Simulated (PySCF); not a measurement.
Excited-state calculation, with input and output: C₆H₁₀OSi

System: C₆H₁₀OSi, SMILES CCc1ccoc1[SiH3].
Method: TDA PBE0/def2-SVPD, vertical, gas phase, core orbitals frozen in the response (PySCF 2.14.0).

The geometry comes from this level: GFN2-xTB. It belongs to a series of runs on one base structure; here: PBE0/def2-SVPD; 25 states, TDA.

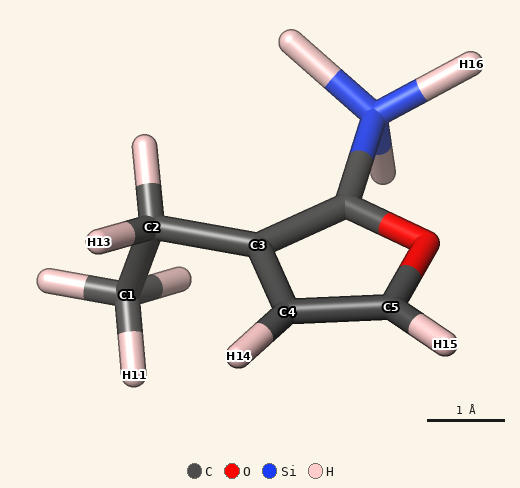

*The input geometry (stick view, seen at a tilt; atoms are numbered from 1 in the order of the input).*

Bond lengths as drawn: C–C 1.36 to 1.53 Å, C–H 1.07 to 1.09 Å, C–O 1.34 to 1.36 Å, C–Si 1.87 Å and H–Si 1.46 to 1.47 Å.

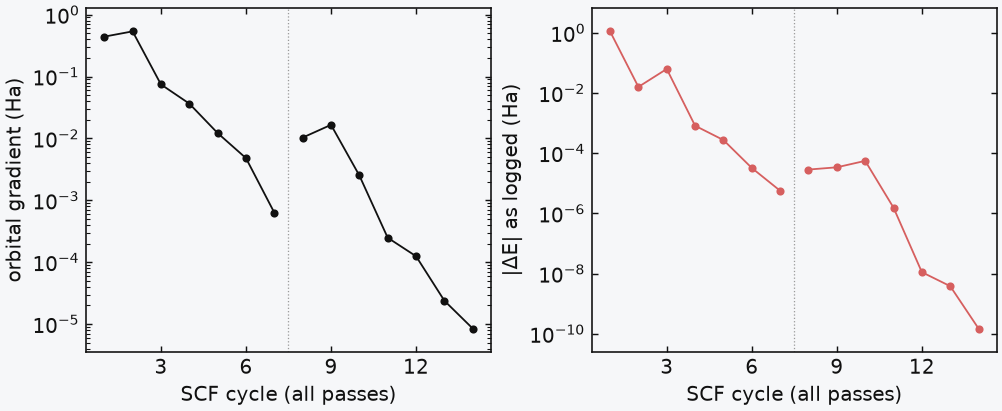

*Convergence of the self-consistent field: orbital gradient and size of the energy change against the SCF cycle. The dotted line marks the change from a coarse to the final integration grid.*

The first 7 cycles use a coarse grid, the final grid takes over at cycle 8, and the field converges after 14 cycles in all.

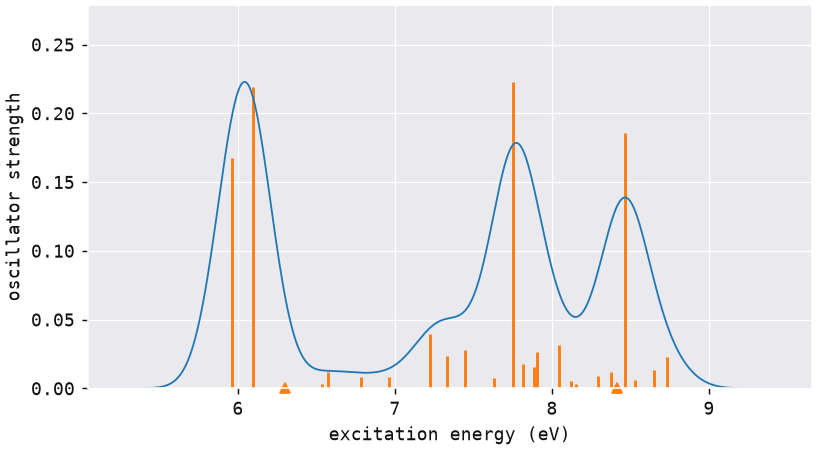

*Computed excitations as sticks (degenerate states added up, dark ones marked on the axis), with a Gaussian envelope of 0.35 eV full width at half maximum, scaled to the tallest.*

Of the 25 states the lowest lies at 5.96 eV (f = 0.168); the strongest line is at 7.75 eV, or 160 nm (f = 0.223).

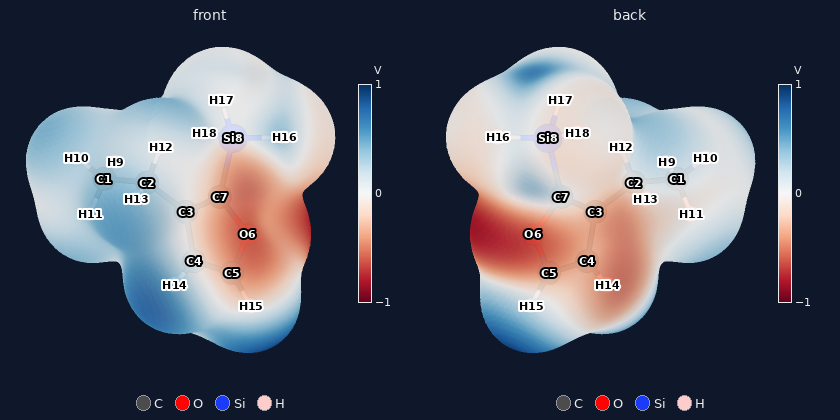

*The electrostatic potential painted on the density surface at 0.001 e/bohr³, seen at a tilt and from behind; the colour scale runs from red (negative) to blue (positive).*

A positive charge is drawn to the negative regions and a negative charge to the positive ones. Its dipole moment is 1.22 D.

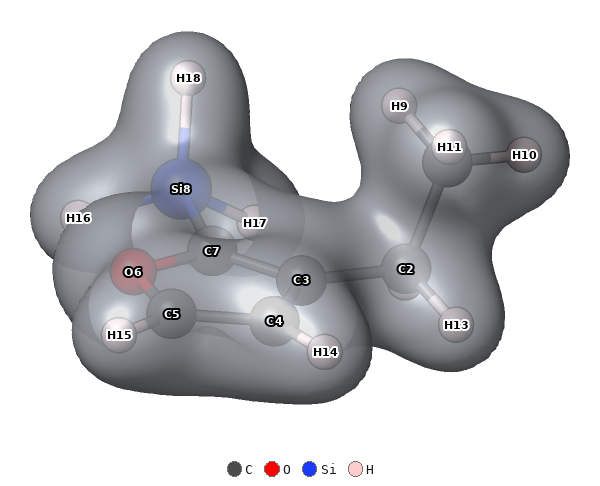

*Isosurface of the total electron density at 0.2 e/Å³ (grey), seen at an oblique angle.*

At this value the surface is in one piece. On the grid the lowest density along these lines, outside the cores, is 2 e/Å³ (C–O, 1.34 Å), 2.2 e/Å³ (C–C, 1.36 Å), 0.79 e/Å³ (C–Si, 1.87 Å) and 1.9 e/Å³ (C–H, 1.07 Å).

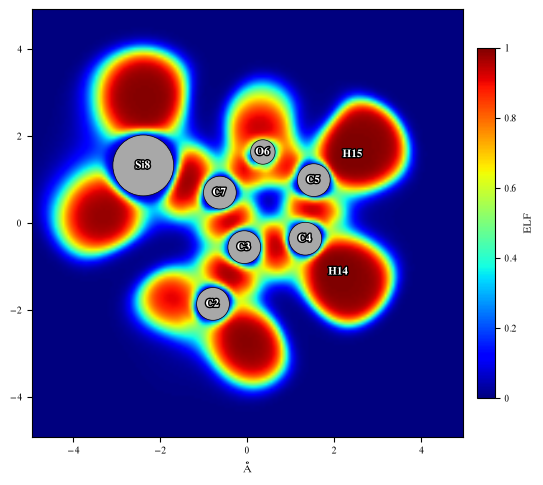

*Electron localisation function on the plane of atoms C4, C5 and H15. Grey discs, where drawn, cover atomic cores.*

The section cuts through C, O, Si and H sites. C–C (1.42 Å): the ELF peaks at about 0.95 between the atoms, which marks a shared electron pair.

The input and output of the run follow.

**The input**
```
{"job": {"kind": "uv", "xc": "PBE0", "basis": "def2-SVPD", "nstates": 25, "ntriplets": 5, "tda": true}, "charge": 0, "multiplicity": 1}
C     -1.691551    -1.294175     0.669077
C     -1.018374    -0.917619    -0.651811
C     -0.263502     0.361813    -0.523209
C     -0.731690     1.658618    -0.851669
C      0.275321     2.515906    -0.530463
O      1.321984     1.849341    -0.029642
C      1.004095     0.527793    -0.019329
Si     2.283019    -0.649520     0.667960
H     -0.942930    -1.422654     1.447346
H     -2.246938    -2.222915     0.560007
H     -2.381176    -0.512093     0.979302
H     -0.333804    -1.715775    -0.946434
H     -1.779612    -0.810972    -1.427543
H     -1.683346     1.912594    -1.273569
H      0.362271     3.582015    -0.611453
H      3.605530    -0.061872     0.465884
H      2.170189    -1.929313    -0.035379
H      2.041754    -0.864853     2.099269
```

The first line tells a small driver script what to run in PySCF; the rest is the geometry in Å.

Launched with:
```bash
OMP_NUM_THREADS=1 python <driver script> task.json out
```

**What the program printed**
```
coarse grid: 15432 points
cycle   1  E = -598.4291410850  dE =  1.121e+00  |g| = 4.409e-01  |ddm| = 7.242e+00
cycle   2  E = -598.4131570180  dE =  1.598e-02  |g| = 5.366e-01  |ddm| = 1.649e+00
cycle   3  E = -598.4762888049  dE = -6.313e-02  |g| = 7.460e-02  |ddm| = 8.664e-01
cycle   4  E = -598.4771073648  dE = -8.186e-04  |g| = 3.653e-02  |ddm| = 1.780e-01
cycle   5  E = -598.4773812118  dE = -2.738e-04  |g| = 1.221e-02  |ddm| = 8.433e-02
cycle   6  E = -598.4774135685  dE = -3.236e-05  |g| = 4.804e-03  |ddm| = 3.548e-02
cycle   7  E = -598.4774192200  dE = -5.652e-06  |g| = 6.323e-04  |ddm| = 9.229e-03
final grid: 144104 points
cycle   8  E = -598.5636356075  dE = -2.862e-05  |g| = 1.032e-02  |ddm| = 1.724e-01
cycle   9  E = -598.5636016124  dE =  3.400e-05  |g| = 1.658e-02  |ddm| = 3.848e-02
cycle  10  E = -598.5636572725  dE = -5.566e-05  |g| = 2.519e-03  |ddm| = 2.666e-02
cycle  11  E = -598.5636588240  dE = -1.551e-06  |g| = 2.487e-04  |ddm| = 4.890e-03
cycle  12  E = -598.5636588351  dE = -1.112e-08  |g| = 1.250e-04  |ddm| = 8.295e-04
cycle  13  E = -598.5636588389  dE = -3.811e-09  |g| = 2.388e-05  |ddm| = 3.303e-04
cycle  14  E = -598.5636588391  dE = -1.487e-10  |g| = 8.484e-06  |ddm| = 8.736e-05
converged SCF energy = -598.5636588391

Static polarisability (au): isotropic 98.876, principal 74.786 105.865 115.976

Singlet excitations
state   eV       nm        f      main configurations
  1   5.9642    207.9   0.16757   H->L 0.51, H->L+1 0.42
  2   6.0977    203.3   0.21912   H->L+1 0.51, H->L 0.40
  3   6.2997    196.8   0.00232   H->L+2 0.48, H->L+3 0.34, H-1->L 0.09
  4   6.5358    189.7   0.00343   H-1->L 0.32, H->L+2 0.24, H->L+5 0.24
  5   6.5721    188.7   0.01173   H->L+3 0.49, H->L+2 0.17, H->L+5 0.14
  6   6.7846    182.7   0.00814   H->L+4 0.84, H->L+6 0.11
  7   6.9650    178.0   0.00859   H->L+6 0.77, H->L+4 0.09
  8   7.2220    171.7   0.03923   H->L+8 0.48, H->L+5 0.28, H-1->L 0.08
  9   7.3290    169.2   0.02366   H->L+7 0.85, H->L+8 0.09
 10   7.4448    166.5   0.02765   H-1->L+1 0.87
 11   7.6323    162.4   0.00720   H-2->L 0.91
 12   7.7522    159.9   0.22283   H->L+8 0.19, H->L+9 0.18, H-1->L 0.15
 13   7.8157    158.6   0.01796   H-1->L+2 0.60, H-1->L+3 0.18
 14   7.8843    157.3   0.01576   H->L+10 0.48, H->L+9 0.30, H->L+11 0.08
 15   7.9068    156.8   0.02638   H->L+9 0.32, H->L+10 0.29, H-1->L+3 0.11
 16   8.0472    154.1   0.03185   H-1->L+3 0.41, H-1->L+2 0.25
 17   8.1230    152.6   0.00545   H->L+11 0.56, H-1->L+4 0.25
 18   8.1548    152.0   0.00345   H-1->L+4 0.59, H->L+11 0.26, H->L+10 0.08
 19   8.2921    149.5   0.00880   H->L+12 0.50, H-1->L+5 0.26, H-1->L+6 0.11
 20   8.3739    148.1   0.01174   H-1->L+6 0.71, H-3->L 0.09, H->L+12 0.09
 21   8.4124    147.4   0.00181   H-3->L 0.59, H-5->L 0.15, H-1->L+6 0.10
 22   8.4635    146.5   0.18540   H-1->L+5 0.43, H->L+12 0.14, H-1->L+7 0.13
 23   8.5262    145.4   0.00579   H-5->L 0.70, H-3->L 0.19
 24   8.6491    143.3   0.01322   H-4->L 0.52, H-6->L 0.26
 25   8.7334    142.0   0.02244   H-6->L 0.38, H-1->L+7 0.18, H-4->L 0.12

Triplet excitations (Tamm-Dancoff, eV): 3.7596 5.1644 5.8990 5.9945 6.2345
```

**Results in brief**

```tsv
quantity	value
outcome	converged
total energy	−598.563659 hartree
HOMO	−6.52 eV
LUMO	−0.19 eV
dipole moment	1.22 D
mean polarisability	98.88 a.u.
lowest singlet excitation	5.96 eV
hardware	1 CPU thread, shared host
wall time	33 s
peak memory	0.99 GiB
```

**Notes**

Settings chosen away from the usual ones: PBE0/def2-SVPD; 25 states, TDA.

Hardware: one thread of AMD EPYC 9R45. The machine was shared with other jobs.
